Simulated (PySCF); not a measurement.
# One shape, several levels: RbCl (SMILES [Cl][Rb])

Wanted: a comparison of 6 runs (PBE/SBKJC, SVWN5/SBKJC, MP2/SBKJC, BCCD(T)/SBKJC, CCSDT(Q)/SBKJC, FCI/SBKJC) of RbCl. 

Program for the calculation: PySCF 2.14.0.

4 further runs of the same task are left out: 4 set aside as unsound or not needed.

**1. Starting point**

The species is RbCl (2 atoms), meant as a singlet with charge 0. As SMILES, `[Cl][Rb]`. The Cl1–Rb2 distance was set to 4.072 Å, away from the relaxed value.

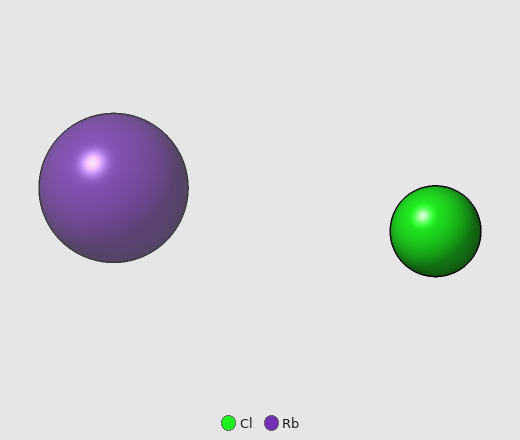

The structure, seen from a chosen angle (chlorine green, rubidium purple).

**2. The energy at PBE/SBKJC (core potential) (run 1)**

The input, mol.xyz:

```xyz
2
ClRb
Cl     0.000000     0.000000    -1.357380
Rb     0.000000     0.000000     2.714820
```

The input, job.py:

```python
from pyscf import gto, dft

molecule = gto.Mole()
molecule.atom = 'mol.xyz'
molecule.verbose = 4
molecule.basis = 'sbkjc'
molecule.spin = 0
molecule.ecp = {'Cl': 'sbkjc', 'Rb': 'sbkjc'}
molecule.max_memory = 1860
molecule.charge = 0
molecule.build()

mf = dft.RKS(molecule, xc='pbe')
mf.grids.level = 5
mf.conv_tol = 1e-10
mf.kernel()
if not mf.converged:
    mf = mf.newton().run(mf.mo_coeff, mf.mo_occ)

energy = mf.e_tot
print('E = %.10f Eh' % energy)
```

Started as:

```console
$ OMP_NUM_THREADS=1 python job.py
```

Output:

```text
PySCF version 2.14.0

[... 69 lines left out ...]
converged SCF energy = -15.1090126880446
E = -15.1090126880 Eh
```

It took 1.1 s on 1 thread of Arm Neoverse V2, shared host; peak memory 0.16 GiB.

**3. A single-point energy at SVWN5/SBKJC (core potential) (run 2)**

The input, input.py:

```python
from pyscf import gto, dft

mol = gto.M(
    atom='Cl 0.000000 0.000000 -1.357380; Rb 0.000000 0.000000 2.714820',
    ecp='sbkjc',
    spin=0,
    basis='sbkjc',
    max_memory=1860,
    verbose=3,
)

mf = dft.RKS(mol)
mf.xc = 'svwn'
mf.grids.level = 5
mf.conv_tol = 1e-10
mf.kernel()
if not mf.converged:
    mf = mf.newton().run(mf.mo_coeff, mf.mo_occ)

etot = mf.e_tot
print('E = %.10f Eh' % etot)
```

Started as:

```console
$ OMP_NUM_THREADS=1 python input.py
```

Output:

```text
converged SCF energy = -15.0473261698958
E = -15.0473261699 Eh
```

Wall time 0.95 s (1 thread of Arm Neoverse V2, shared host); peak memory 0.13 GiB.

Runs 3 to 5 aren't shown in full; the table further down has their settings and results.

**4. A single-point energy at FCI/SBKJC (core potential) (run 6)**

The input, input.py:

```python
from pyscf import gto, mcscf

mol = gto.Mole()
mol.atom = [
    ('Cl', (0.000000, 0.000000, -1.357380)),
    ('Rb', (0.000000, 0.000000, 2.714820)),
]
mol.verbose = 3
mol.max_memory = 1860
mol.ecp = {'Cl': 'sbkjc', 'Rb': 'sbkjc'}
mol.basis = 'sbkjc'
mol.build()

mf = mol.RHF()
mf.conv_tol = 1e-10
mf.kernel()
if not mf.converged:
    mf = mf.newton().run(mf.mo_coeff, mf.mo_occ)

cas = mcscf.CASCI(mf, mf.mo_coeff.shape[-1] - 0, (mol.nelec[0] - 0, mol.nelec[1] - 0))  # full CI above the frozen core
cas.fix_spin_(ss=0.0)
cas.kernel()
energy = cas.e_tot
print('E(%s) = %.9f' % ('FCI', energy))
```

Started as:

```console
$ OMP_NUM_THREADS=1 python input.py
```

Output:

```text
converged SCF energy = -14.8679858681247
CASCI E = -14.9057973040563  E(CI) = -15.8154384013600  S^2 = 0.0000000
E(FCI) = -14.905797304
```

It took 2.5 min on 1 thread of Arm Neoverse V2, shared host; peak memory 0.79 GiB.

**5. The series**

| run | level | integration grid | frozen core orbitals | energy (Eh) | dipole moment (D) of the reference | HOMO energy (eV) | LUMO energy (eV) | wall time |
| --- | --- | --- | --- | --- | --- | --- | --- | --- |
| 1 | PBE/SBKJC (core potential) | 5 | – | -15.109013 | 17.08 | -3.01 | -1.92 | 1.1 s |
| 2 | SVWN5/SBKJC (core potential) | 5 | – | -15.047326 | 17.17 | -3.10 | -1.90 | 0.95 s |
| 3 | MP2/SBKJC (core potential) | – | 0 | -14.900423 | 18.64 | -7.24 | -0.93 | 0.62 s |
| 4 | BCCD(T)/SBKJC (core potential) | – | 0 | -14.905727 | – | – | – | 1 s |
| 5 | CCSDT(Q)/SBKJC (core potential) | – | 0 | -14.905807 | 18.64 | -7.24 | -0.93 | 2 s |
| 6 | FCI/SBKJC (core potential) | – | 0 | -14.905797 | 18.64 | -7.24 | -0.93 | 2.5 min |

**6. Summary of results**

```
                                    quantity         value
                         run 6: total energy  -14.90580 Eh
 run 6: dipole moment (Hartree–Fock density)       18.64 D
  run 6: HOMO energy (Hartree–Fock orbitals)      -7.24 eV
  run 6: LUMO energy (Hartree–Fock orbitals)      -0.93 eV
run 6: HOMO–LUMO gap (Hartree–Fock orbitals)       6.31 eV
                   run 6: correlation energy     -37.8 mEh
```

**Reading.** Against full CI in this basis: MP2 +5.4 mEh; BCCD(T) +0.1 mEh; CCSDT(Q) -0.0 mEh. Totals of different functionals can't be ranked against each other. All runs together took 2.6 min, the longest 2.5 min.
